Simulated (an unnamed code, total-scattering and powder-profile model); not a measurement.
## Reading a pair distribution function

The sample is crystalline InNi3P. G(r) = 4πr[ρ(r) − ρ₀] is calculated in real space: each pair gives a Gaussian of variance (Ui + Uj)(1 − δ₂/r² + Qbroad²r²) and weight bi bj/⟨b⟩², damped by exp(−(Qdamp r)²/2) and cut at Qmax. Settings: neutron weights (absorption by In left out), Uiso In 0.0069, Ni 0.0072, P 0.0095 Å², Qmax 40 Å⁻¹, Qdamp 0.02 Å⁻¹, Qbroad 0.01 Å⁻¹, δ₂ 2 Å², r up to 20.0 Å.

r (Å), G (Å⁻²) and a bar:
```
     0.90      -0.76 #########
     1.10      -0.93 #########
     1.20      -1.01 #########
     1.40      -1.18 ########
     1.50      -1.26 ########
     1.70      -1.43 ########
     1.80      -1.49 ########
     2.00       0.46 ###########
     2.20       0.52 ###########
     2.30      -1.45 ########
     2.50      -2.10 #######
     2.60      -2.16 #######
     2.80       1.10 ############
     3.00      11.16 #############################
     3.10       4.44 #################
     3.30      -2.64 ######
     3.40      -2.74 ######
     3.60      -2.13 #######
     3.70      -2.25 #######
     3.90      -3.04 #####
     4.10       0.08 ##########
     4.20       2.04 ##############
     4.40      -2.07 #######
     4.50      -2.22 #######
     4.70       1.45 #############
     4.80       0.14 ##########
     5.00       2.08 ##############
     5.20       9.33 ##########################
     5.30       2.26 ##############
     5.50      -4.43 ###
     5.60      -4.59 ###
     5.80      -1.57 ########
     6.00       2.23 ##############
     6.10      -0.46 #########
     6.30      -0.18 ##########
     6.40      -0.42 ##########
     6.60       4.90 ##################
     6.70       4.98 ##################
     6.90      -3.33 #####
     7.10      -3.89 ####
     7.20      -2.61 ######
     7.40      -2.40 ######
     7.50      -2.73 ######
     7.70       2.06 ##############
     7.90      11.88 ##############################
     8.00       4.03 #################
     8.20      -5.89 #
     8.30      -5.18 ##
     8.50      -2.82 ######
     8.60      -1.40 ########
     8.80       3.06 ###############
     9.00       3.48 ################
     9.10      -1.96 #######
     9.30      -0.79 #########
     9.40       2.55 ##############
     9.60       0.05 ##########
     9.70      -0.34 ##########
     9.90      -0.31 ##########
    10.10      -5.30 #
    10.20      -2.56 ######
    10.40       0.07 ##########
    10.50      -0.32 ##########
    10.70      12.05 ##############################
    10.90      -0.37 ##########
    11.00      -6.20 
    11.20      -5.08 ##
    11.30      -1.14 ########
    11.50       5.45 ###################
    11.60       1.74 #############
    11.80      -5.93
```

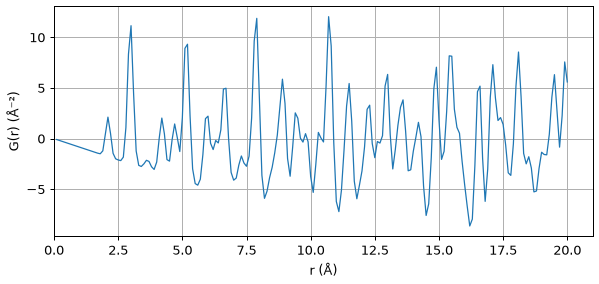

Q: Which pairs make the first peaks, at what distances and how many?

| maximum (Å) | G (Å⁻²) | heaviest pairs near it |
| --- | --- | --- |
| 2.10 | 2.1 | Ni–P 2.105 Å, 2 per Ni on average |
| 2.98 | 11.5 | Ni–Ni 2.976 Å, 8 per Ni on average; In–Ni 2.976 Å, 12 per In on average |
| 4.21 | 2.0 | Ni–Ni 4.209 Å, 6 per Ni on average |

Weights bi bj/⟨b⟩² an atom pair: In–In 0.26, In–Ni 0.65, In–P 0.32, Ni–Ni 1.65, Ni–P 0.82, P–P 0.41.

Below the shortest distance G follows −4πρ₀r with ρ₀ = 0.0670 Å⁻³, a slope of -0.843 Å⁻³. The cut at Qmax adds ripples of period 2π/Qmax = 0.16 Å.

The structure:

Space group Pm-3m (no. 221), a = 4.2092 Å.

```
site  atom    x    y    z
  1a    In    0    0    0
  3c    Ni    0  1/2  1/2
  1b     P  1/2  1/2  1/2
```

A made-up structure: cell and coordinates come from a PBE relaxation of a made-up starting structure.

Cost of the run (unnamed code, cell relaxation, PBE, spin-polarised, InNi3P, 5 atoms, k-mesh 7×7×7, cutoff 420 eV): 15 s of wall time on 4 threads of Arm Neoverse V2, shared host.

[Logs are printed without paths, hosts, clocks, repeated set-up lines and the standing remarks that a program may print on its own settings, such as how far it seeks lower states.]

[A formula made up here can match a known compound.]
